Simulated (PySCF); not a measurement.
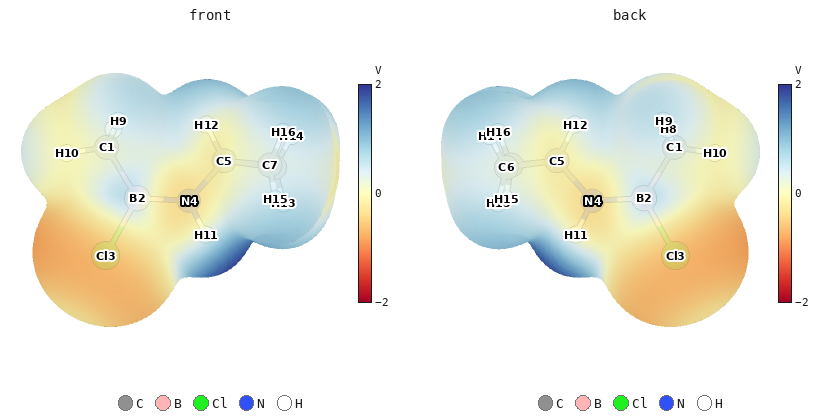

C$_{4}$H$_{9}$BClN (SMILES CB(Cl)NC1CC1). The electrostatic potential painted on the density surface at 0.002 e/bohr³, seen from the front and from behind; the colour scale runs from red (negative) to blue (positive).

Geometry: GFN2-xTB.

All numbers below come from PySCF 2.14.0, B3LYP/def2-SVPD, SCF density, gas phase.

```yaml
atoms:
  - { symbol: C, position_ang: [2.3907, 0.1671, 0.8908] }
  - { symbol: B, position_ang: [1.6059, -0.4930, -0.3198] }
  - { symbol: Cl, position_ang: [2.4748, -1.3603, -1.5642] }
  - { symbol: N, position_ang: [0.2287, -0.4416, -0.4686] }
  - { symbol: C, position_ang: [-0.7345, 0.1812, 0.3805] }
  - { symbol: C, position_ang: [-2.0897, -0.4413, 0.5468] }
  - { symbol: C, position_ang: [-1.9405, 0.8403, -0.2231] }
  - { symbol: H, position_ang: [2.1946, -0.3664, 1.8197] }
  - { symbol: H, position_ang: [2.0913, 1.2010, 1.0498] }
  - { symbol: H, position_ang: [3.4660, 0.1577, 0.7358] }
  - { symbol: H, position_ang: [-0.1999, -0.8868, -1.2694] }
  - { symbol: H, position_ang: [-0.2781, 0.6455, 1.2432] }
  - { symbol: H, position_ang: [-2.3037, -1.3420, -0.0083] }
  - { symbol: H, position_ang: [-2.5555, -0.4088, 1.5190] }
  - { symbol: H, position_ang: [-2.0552, 0.8017, -1.2956] }
  - { symbol: H, position_ang: [-2.3027, 1.7547, 0.2194] }
```

> Where is the surface potential most negative and most positive?

The most negative region (about −0.8 V) lies over Cl3, the most positive (about +1.8 V) over H11.

> How polar is the molecule by this calculation?

Its dipole moment is 2.78 D.

Cost: the TDDFT B3LYP/def2-SVPD run behind this (16 atoms in its input) took 51 s on one thread of Arm Neoverse V1, with a peak memory of 0.88 GiB. The host was shared with other jobs, which can slow a run.
